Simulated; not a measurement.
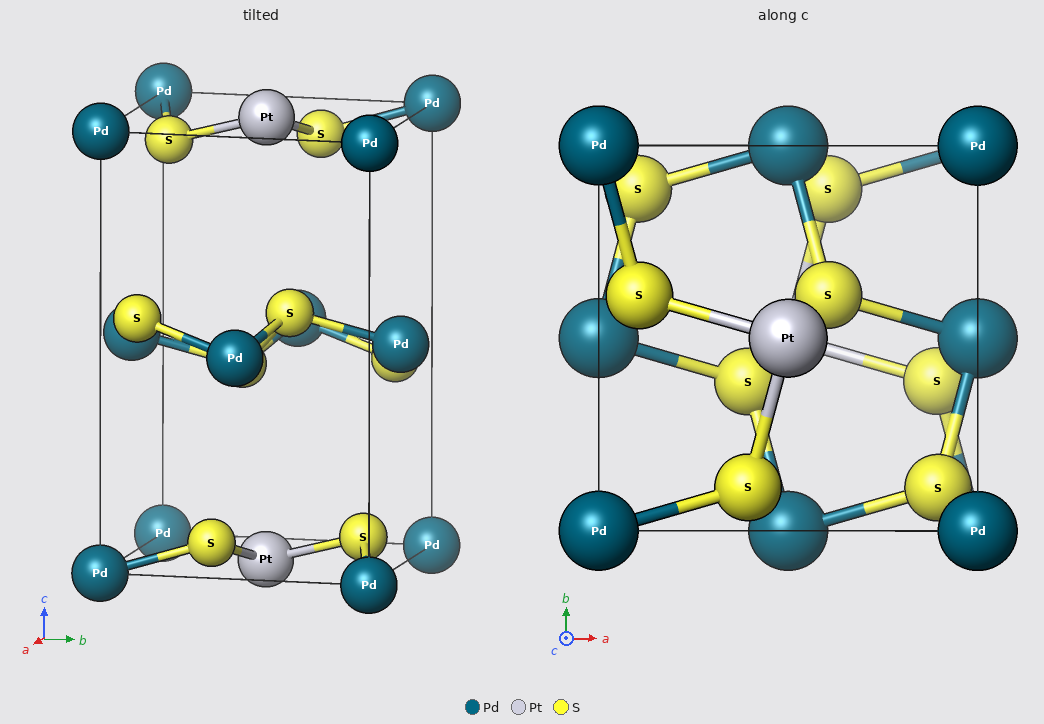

Structure drawing (ball-and-stick), viewed slightly off an axis and along the c axis. The frame is the conventional unit cell; atoms at its boundary are shown with their periodic copies.

Pd$_{3}$PtS$_{8}$, space group P-1 (No. 2), a = 5.486 Å, b = 5.577 Å, c = 9.014 Å, α = 90.51°, β = 90.43°, γ = 90.03°. The cell started as a structure type filled with these elements by a generator (whether the compound takes this form wasn't checked). Earlier steps of the study, as a rule a relaxation of our own, may have changed the cell and positions, so they can lie some per cent off the listed ones. It was run through an electronic-structure code as a DFT input.

This one geometry was computed with an electronic-structure code (DFT, plane waves, PAW) at three levels of theory: r2SCAN, PBE and LDA.

**Which level gives the highest pressure at this volume, and what does that say about its equilibrium volume?**

Highest: PBE (0.0 GPa), which points to the largest equilibrium volume. Lowest, with the smallest volume: LDA (-5.5 GPa). Levels within 0.5 GPa of each other can't be told apart.

**How does the band gap change with the level of theory?**

LDA: a gap of 0.77 eV, indirect; PBE: a gap of 0.84 eV, indirect; r2SCAN: a gap of 0.99 eV, indirect.

**Collect the results in a table.**

| level | cutoff (eV) | k-mesh of the run's cell | gap (eV) | pressure (GPa) |
| --- | --- | --- | --- | --- |
| r2SCAN | 500 | 6×6×4 | 0.99 | -1.8 |
| PBE | 420 | 6×6×4 | 0.84 | 0.0 |
| LDA | 420 | 6×6×4 | 0.77 | -5.5 |

Gaps are taken on the k-mesh, the band path or extra points of each run.

Wall times with 12 atoms in the input: PBE single point, 3.5 min; LDA single point, 3.5 min; r2SCAN single point, 6 min. They ran on 4 threads of Intel Xeon at 2.5 GHz (Skylake/Cascade Lake). Launch command: `dft run input.yaml --threads 4 --pin off --max-ram 8192MiB --backend cpu --events-out ev --progress --plain --runs-dir out`. Each time covers all that its run computed. The hosts were shared with other jobs. The program was a development build.
